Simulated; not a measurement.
# Calculations on Si2H6

Part 1: Relaxation

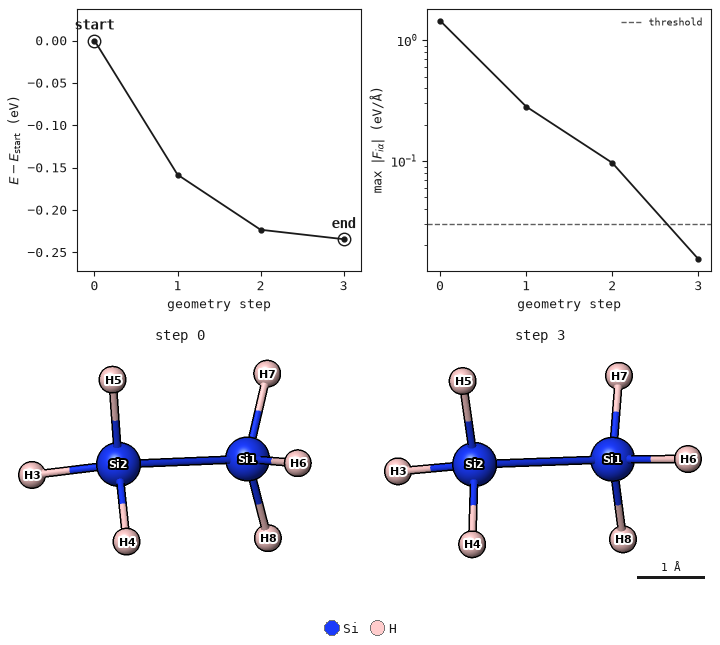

First and last geometry of a relaxation of Si$_{2}$H$_{6}$, with the history of the run. A ball-and-stick model, seen at a tilt.

The run was meant to prepare an end point of a later path (reaction) calculation, from a guessed geometry; whether the relaxed structure still is that end point isn't judged here.

Computed with an electronic-structure code, RKS PBE/def2-SVP.

Input
```yaml
crystal:
  periodic: [false, false, false]
  atoms:
    - { symbol: Si, position_ang: [0.253302, 0.003667, 0.014418] }
    - { symbol: Si, position_ang: [0.960198, -0.0198, 2.144127] }
    - { symbol: H, position_ang: [-0.030421, -0.323148, 3.238398] }
    - { symbol: H, position_ang: [2.06272, -1.043743, 2.219016] }
    - { symbol: H, position_ang: [1.567794, 1.329324, 2.427732] }
    - { symbol: H, position_ang: [1.644025, 0.124599, -0.445155] }
    - { symbol: H, position_ang: [-0.558893, 1.192065, -0.41402] }
    - { symbol: H, position_ang: [-0.376525, -1.262964, -0.490617] }
basis:
  gaussian: { orbitals: def2-SVP }
hamiltonian:
  xc: pbe
relax:
  f_tol: 0.03
  max_steps: 50
output:
  orbitals: {}
```

Launched with:
```bash
dft run input.yaml --threads 1 --pin off --max-ram 2048MiB --backend cpu --events-out ev --progress --plain --runs-dir out
```

Did the run converge, and what did it change?

It converged. The atom that moves furthest after the best rigid fit is H6 (0.49 Å). By element the largest moves are H 0.49 Å, Si 0.11 Å. Among the contacts that change: Si1–Si2 2.244 → 2.355 Å, Si1–H6 1.470 → 1.505 Å. Bond angles that change, for instance: Si2–Si1–H6 90.0° → 109.6°, Si1–Si2–H3 119.0° → 111.0°, Si2–Si1–H7 116.7° → 110.6°. Over 3 geometry steps the energy falls by 0.235 eV. The largest force component goes from 1.5 to 0.015 eV/Å.

| step | E − E(0), eV | largest force component, eV/Å |
| --- | --- | --- |
| 0 | 0.0000 | 1.4553 |
| 1 | -0.1584 | 0.2830 |
| 2 | -0.2234 | 0.0967 |
| 3 | -0.2346 | 0.0154 |

Part 2: Relaxation

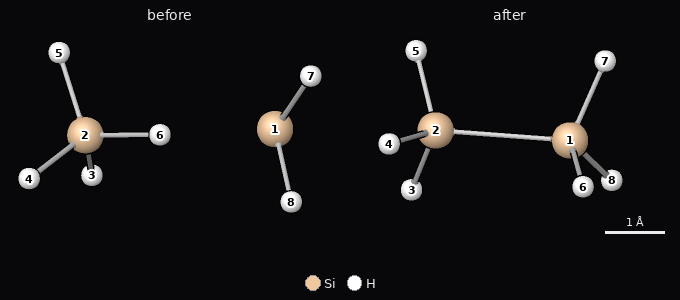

The structure of Si₂H₆ before (left) and after (right) a relaxation, at one scale.

A ball-and-stick model, seen face on.

The run was meant to prepare an end point of a later path (reaction) calculation, from a guessed geometry; whether the relaxed structure still is that end point isn't judged here.

Method: RKS PBE/def2-SVP. Settings: no spin polarisation; force threshold 0.03 eV/Å; at most 50 steps.

### Describe what moved and what it gained.

The largest move after the best rigid fit is that of H6, 1.80 Å. By element the largest moves are H 1.80 Å, Si 1.38 Å. Among the contacts that change: Si2–H6 1.481 → 3.213 Å, Si1–H6 2.651 → 1.506 Å, Si1–Si2 3.422 → 2.365 Å, Si1–H7 1.548 → 1.506 Å. New bonds form, among them: Si1–H6 (2.65 → 1.51 Å), Si1–Si2 (3.42 → 2.36 Å). Bonds break, among them: Si2–H6 (1.48 → 3.21 Å). Among the angles between lasting bonds that change: H7–Si1–H8 90.8° → 108.5°, H3–Si2–H5 110.9° → 108.5°. After 14 geometry steps the energy has fallen by 229.1 kJ/mol. Largest force component: 0.74 eV/Å at the start, 0.014 eV/Å at the end.

Limits of the set-up: the start holds two separate molecules, 2.7 Å apart at their closest, whose relative position is a soft coordinate and is computed without a dispersion correction.

Part 3: Path

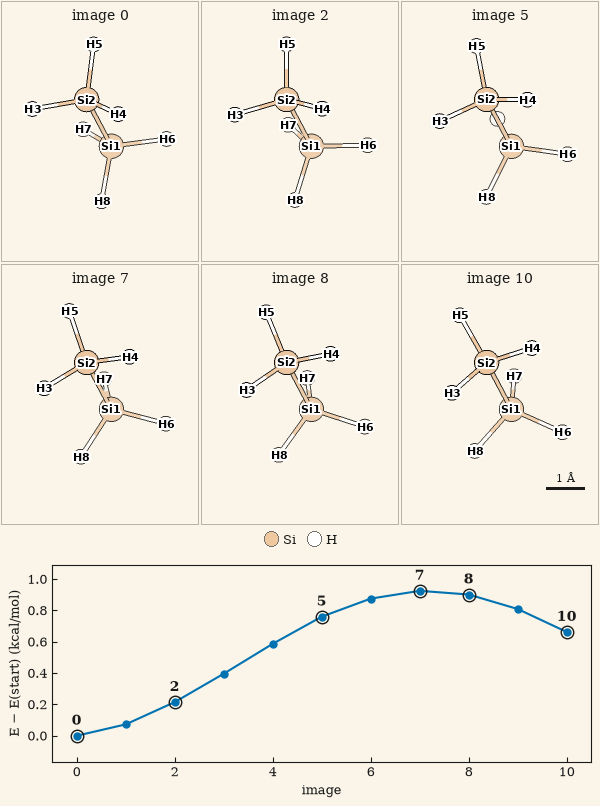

A search for the minimum-energy path of Si$_{2}$H$_{6}$ by the nudged elastic band. Images are numbered from 0 (start) to 10 (end). A ball-and-stick model, seen from a free direction.

Level of theory: RKS PBE/def2-SVP. Set-up: 9 movable images; climbing image; force threshold 0.05 eV/Å; iteration limit 60; starting path through a guess of the saddle point.

Describe the mechanism and the energy profile.

Answer. Forward barrier 0.92 kcal/mol, backward barrier 0.26 kcal/mol, with image 7 at the top; the reaction energy is +0.66 kcal/mol. No bond forms or breaks between the ends. The band is converged. At the top, the vibrational analysis gives one imaginary mode (131i cm⁻¹), as a transition state must have.

Cost: 100 s on 1 thread of AMD EPYC 7R43 64-Core Processor (Zen 3), with other jobs on the host, peak memory 0.13 GiB.
